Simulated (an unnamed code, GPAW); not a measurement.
# Ga chain with one Sn atom in line: current against bias, fitted and tested on a withheld row

System: Ga chain with one Sn atom in line, 12 Ga and 1 Sn in the cell. Cell as run: a = 9.000, b = 9.000, c = 33.323 Å, angles 90.0, 90.0, 90.0°, 13 atoms.

Method: unnamed-code plane waves; relaxation of the junction with the lead ends held; GPAW LCAO, PAW setups; Landauer transmission from Green's functions with principal layers (ASE), zero bias (GPAW 26.7.0). Settings shared by all rows: DZP basis, PBE, grid spacing 0.2 Å, smearing width 0.1 eV, energies (-2, 2, 0.025) eV, broadening 0.0001 eV, 1×1×3 SCF mesh, 15 k-points along the leads, period 7.65 Å, temperature 300 K. Spin-orbit coupling is left out, which matters for the heavy atoms here. The currents use the zero-bias T(E) throughout, which holds only while the bias is small against the distance to the nearest feature.

Current through one cell, from the zero-bias transmission. not self-consistent under bias; the bias window is split evenly.

Results; the value marked ? is withheld:

| bias (V) | current (μA) |
| --- | --- |
| 0.1 | 7.9 |
| 0.2 | 15.9 |
| 0.5 | 41.4 |
| 1 | ? |
| 1.5 | 138.2 |
| 2 | 186.1 |

Q: Fit the rows given and predict the current at bias = 1 V.

**Law.** With a transmission fixed at zero bias and a window split evenly, the current is odd in the bias: the first term is the conductance and the next ones follow the change of the transmission across the window. In symbols, I = c1 V + c3 V³ + c5 V⁵, with current in μA.

**Fit.** Least squares on 5 rows gives c1 = 80.599, c3 = 7.7241 and c5 = -1.1529.

```csv
bias (V),computed,fit,computed − fit
0.1,7.9,8.07,-0.17
0.2,15.9,16.18,-0.28
0.5,41.4,41.23,0.17
1.5,138.2,138.21,-0.01
2,186.1,186.10,0.00
```

In this fit the linear term is a conductance of 1.04 G₀ (G₀ = 77.48 μS).

**Prediction.** At bias = 1 V the law predicts 87.17 μA. The computed value is 86.3 μA, 0.87 below the prediction (1.0 % of it). The row lies between fitted rows, so this is an interpolation. The miss is 5.3 times the rms residual of the fit, 0.17.

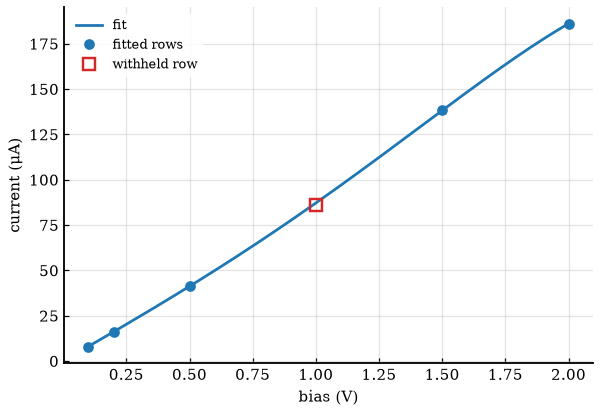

The rows, the fitted law and the withheld row.

Run time: 75 s on 1 thread of Intel Xeon Platinum 8488C (Sapphire Rapids), shared host (GPAW, transmission, PBE, LCAO, Ga12Sn, 13 atoms, k-mesh 1×1×3, basis dzp, transverse mesh 1×1).

[Logs are printed without paths, hosts, clocks, repeated set-up lines and the standing remarks that a program may print on its own settings, such as how far it seeks lower states.]

[Hosts, paths, dates, database ids (printed as entryN), source tags and the programs' standing remarks are cut or masked in the printed files.]
